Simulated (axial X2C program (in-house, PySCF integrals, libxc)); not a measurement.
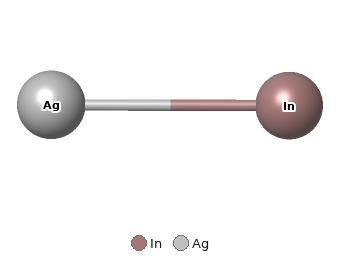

*The molecule at the reference distance of 2.725 Å.*

**Run report: InAg, relativistic diatomic calculation**

System: InAg, single determinant with Ω = 0.
Method: PBE0, two-component X2C with atomic mean-field Coulomb and Gaunt terms, In dyall-cv3z, Ag dyall-cv3z (cores contracted) (axial X2C program (in-house, PySCF integrals, libxc)).

Input:
```
{"zs": [49, 47], "q": 0, "bas": ["dyall-cv3z", "dyall-cv3z"], "levels": ["PBE0", "HF", "M06"], "cc": true, "r0": 2.7, "thr": -1.0, "nmax": 90, "npts": 10, "nst": 2, "ntry": 6}
```

The line is the task of a batch: nuclear charges, charge, bases, the levels to run, a first guess of the distance and further settings. This report covers PBE0 with spin-orbit coupling. The log is that of the reference distance 2.725 Å.

Hardware: 1 thread of Intel Xeon @ 2.60GHz (Ice Lake), 24 GiB of memory available, shared host.

Launched within a batch (the task file carries these settings):
```bash
python <driver script> task.json out
```

Log:
```
two-component X2C + atomic mean field  PBE0
basis functions 279  fitting functions 1309  grid points 5802
iter        total energy     max residual
   1     -11190.798244271     4.19e+00
   2     -11191.173263303     5.48e-02
   3     -11191.173727138     9.32e-03
   4     -11191.174429052     1.64e-02
   5     -11191.174487504     2.49e-03
   6     -11191.174544734     4.39e-03
   7     -11191.174551979     1.72e-03
   8     -11191.174553108     2.11e-04
   9     -11191.174553244     3.43e-04
  10     -11191.174553295     2.10e-05
  11     -11191.174553295     6.89e-06
converged
one-electron -16305.60217324  Coulomb 4984.47122135  exact exchange -76.62066184  xc functional -234.54787194  nuclear repulsion 447.22756578  atomic mean-field constant -6.10263342
```

The points of the curve:

| R (Å) | E (hartree) | dipole (D; origin at the first atom, positive when the second is positive) | highest filled (eV) | lowest empty (eV) |
| --- | --- | --- | --- | --- |
| 2.562 | −11191.172255 | −0.83 | −4.78 | −2.08 |
| 2.643 | −11191.174115 | −1.01 | −4.77 | −2.08 |
| 2.725 | −11191.174553 | −1.20 | −4.74 | −2.08 |
| 2.820 | −11191.173781 | −1.44 | −4.71 | −2.09 |
| 2.916 | −11191.172021 | −1.68 | −4.68 | −2.11 |

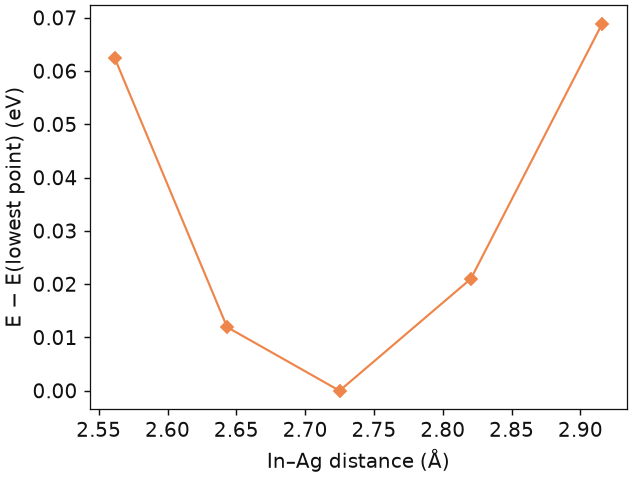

*Energy at 5 bond lengths, for one set of occupations held fixed; the line joins the points.*

A polynomial of degree 3 through 5 points gives rₑ = 2.715 Å, ωₑ = 146.7 cm⁻¹ and Bₑ = 0.04130 cm⁻¹. The minimum lies 1.69 eV below In + Ag, each computed as one determinant at the same level.

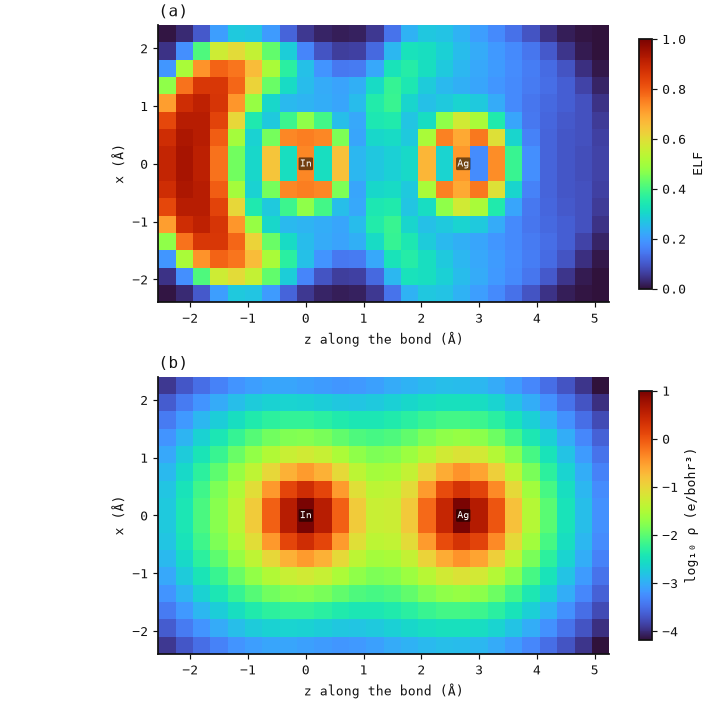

*(a) electron localisation function; (b) electron density on a logarithmic scale, in a plane that holds the axis, at 2.73 Å, on points 0.3 Å apart (one half computed, the other mirrored); the structure near the nuclei is finer than these points.*

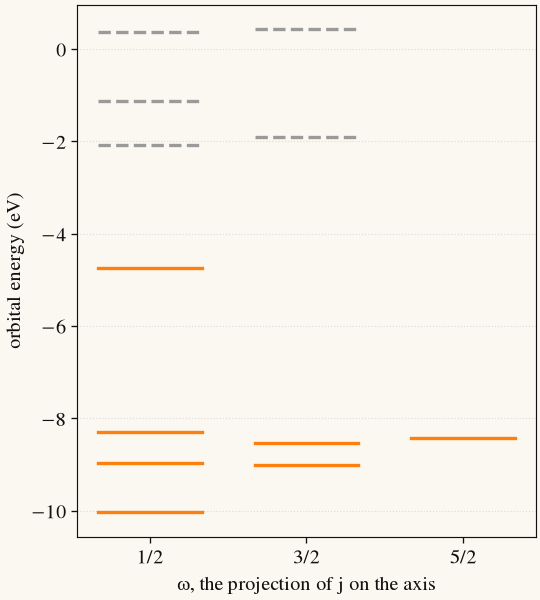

*Orbital energies near the frontier at 2.73 Å, filled (solid) and empty (dashed); the Kramers partners at −ω are degenerate and not drawn.*

The highest filled spinor (1/2; 49 % In p, 42 % Ag s) lies at −4.74 eV, the lowest empty one (1/2; 81 % In p, 15 % Ag p) at −2.08 eV.

Summary:

```
                 quantity                 value
                  outcome             converged
           bond length rₑ               2.715 Å
                       ωₑ            146.7 cm⁻¹
    energy at the minimum  −11191.17456 hartree
depth below the fragments               1.69 eV
                wall time                  15 s
              peak memory              0.92 GiB
```

Notes:

To bear in mind: 5 of the 10 points asked for were kept.
